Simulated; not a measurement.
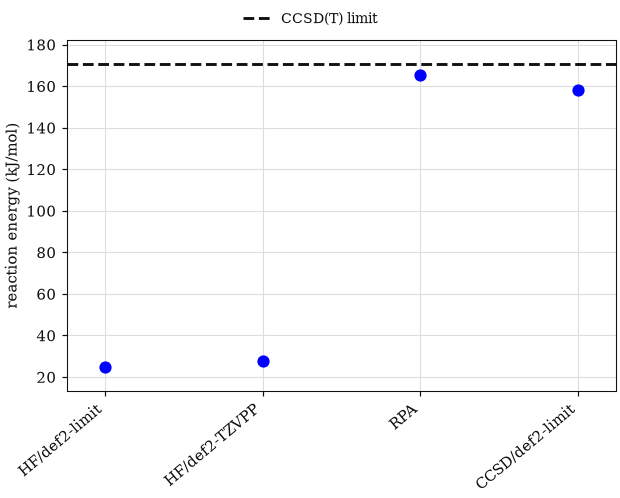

Electronic reaction energy of CH₄AlFOS ([OH][Al]([SH])[CH2]F) → CH₂ ([CH2]) [triplet] + AlH₂SOF ([OH][Al]([F])[SH]) (SMILES in brackets) at several levels (functionals in def2-TZVPP unless a basis is named), isolated molecules at PBE0-D4 triple-zeta geometries, minima by their frequencies, no zero-point or thermal terms. The line is frozen-core CCSD(T) at the basis limit (MP2 extrapolated from triple and quadruple zeta, plus CCSD(T) less MP2 in a smaller set). RPA holds a correlation term that converges slowly with the basis, so part of the distance to the limit is basis error. The limit lies 8.8 kJ/mol from CCSD(T)/def2-TZVPP, so the line itself is uncertain by a part of that.

Q: Which level comes closest to the line (CCSD(T) limit), and which misses most?

A: Closest RPA (165.3 kJ/mol), against 170.5 kJ/mol; farthest HF/def2-limit (24.9 kJ/mol).

Q: What range do the values span, the line included?

A: From 24.9 kJ/mol (HF/def2-limit) to 170.5 kJ/mol (CCSD(T) limit).

Caveats: one conformer of each flexible molecule; other spin states of the triplet species weren't compared here.
